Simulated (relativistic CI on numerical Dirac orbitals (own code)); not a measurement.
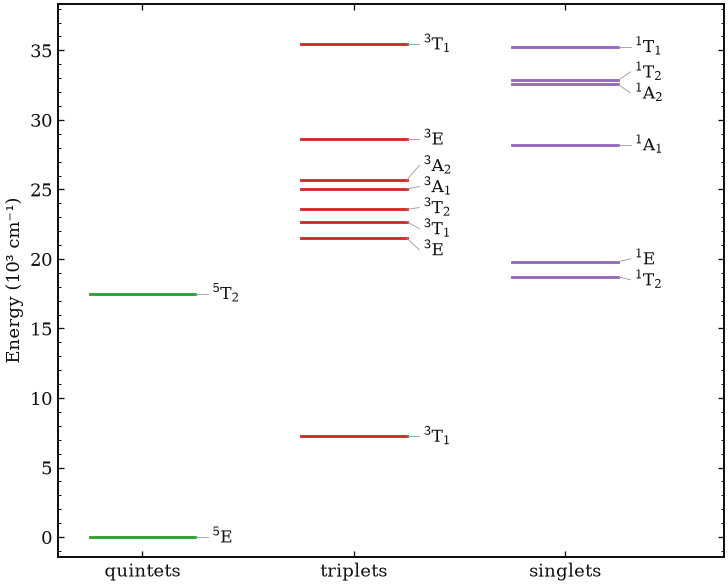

Terms of d⁶ with B = 880 and C = 4,280 cm⁻¹ in a field of Td symmetry with 10Dq = −17,510 cm⁻¹. Parametric ligand-field model of a d shell (Racah B and C, crystal field, no spin-orbit coupling), computed by exact diagonalisation.

> What absorption bands follow from this ladder?

The ground term is ⁵E, high spin, with 3.0 electrons in the e pair. Lowest spin-allowed bands: ⁵T₂ at 17,500 cm⁻¹. Lowest spin-forbidden terms: ³T₁ at 7,250 cm⁻¹ and ¹T₂ at 18,700 cm⁻¹.
